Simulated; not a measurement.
# Single-point calculation, with input and output: EuF2

System: EuF2 (I4/mmm, 3 atoms in the cell).
Method: DFT, PBE, plane waves, PAW, Ueff = 6 eV on Eu f.

The structure was built on a prototype by a generator; it need not be a known phase.

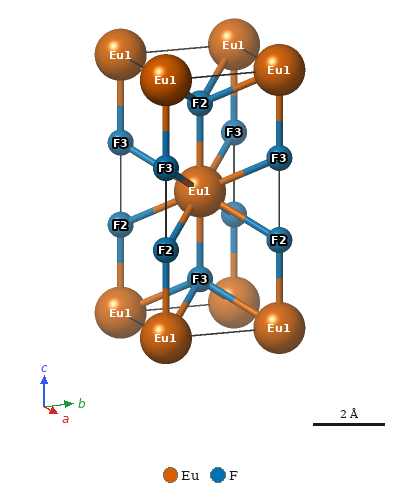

Fig. 1: The structure (ball-and-stick view of the cell 2 times as large as that of the calculation, set on its symmetry axes, seen slightly off an axis; atoms are numbered from 1 in the order of the input). An atom can appear more than once, as a periodic image.

### The input
```yaml
crystal:
  lattice:
    - [-1.7227231474, 1.7227231474, 3.7358730223]
    - [1.7227231474, -1.7227231474, 3.7358730223]
    - [1.7227231474, 1.7227231474, -3.7358730223]
  atoms:
    - { symbol: Xx, position: [0.0, 0.0, 0.0], spin: 7.0 }
    - { symbol: F, position: [0.3408044979, 0.3408044979, 0.0] }
    - { symbol: F, position: [0.6591955021, 0.6591955021, 0.0] }
basis:
  ecutwfc: 420
  ecutrho_ratio: 4
kpoints:
  mp_grid: { grid: [10, 10, 10] }
hamiltonian:
  xc: pbe
  hubbard: { sites: [{ species: Eu, l: f, u_eff: 6.0 }] }
scf:
  occupations: { method: gaussian, width: 0.05 }
  max_iter: 75
output:
  forces: true
  stress: true
magnetization:
  spin_polarized: true
```

Hardware: 2 threads of Arm Neoverse V2, 24 GiB of memory available, shared host.

Run as:
```bash
dft run input.yaml --threads 2 --pin off --max-ram 2662MiB --backend cpu --events-out ev --progress --plain --runs-dir out
```

### What the program printed
```
Error: YAML parse error: error: line 7 column 17: `Xx` is not an element symbol (H … Og, case-exact)
 --> <input>:7:17
  |
5 |     - [1.7227231474, 1.7227231474, -3.7358730223]
6 |   atoms:
7 |     - { symbol: Xx, position: [0.0, 0.0, 0.0], spin: 7.0 }
  |                 ^ `Xx` is not an element symbol (H … Og, case-exact)
8 |     - { symbol: F, position: [0.3408044979, 0.3408044979, 0.0] }
9 |     - { symbol: F, position: [0.6591955021, 0.6591955021, 0.0] }
  |
```

### Outcome

```csv
quantity,value
outcome,refused by the program
space group (tolerance 0.01 Å),I4/mmm (139)
```

A setting was made wrong on purpose: an unknown element (`crystal.atoms[0].symbol`). The program refused the input: “YAML parse error: error: line 7 column 17: `Xx` is not an element symbol (H … Og, case-exact) --> <input>:7:17 | 5 | - [1.7227231474, 1.7227231474, -3.7358730223] 6 | atoms: 7 | - { symbol: Xx, position: [0.0, 0.0, 0.0], spin: 7.0 } | ^ `Xx` is not an element symbol (H … Og, case-exact) 8 | - { symbol: F, position: …”

The run behind this (3 atoms in its input) lasted 0.02 s of wall time on 2 threads of Arm Neoverse V2. The machine was shared, so the time is rough. The program was a development build.
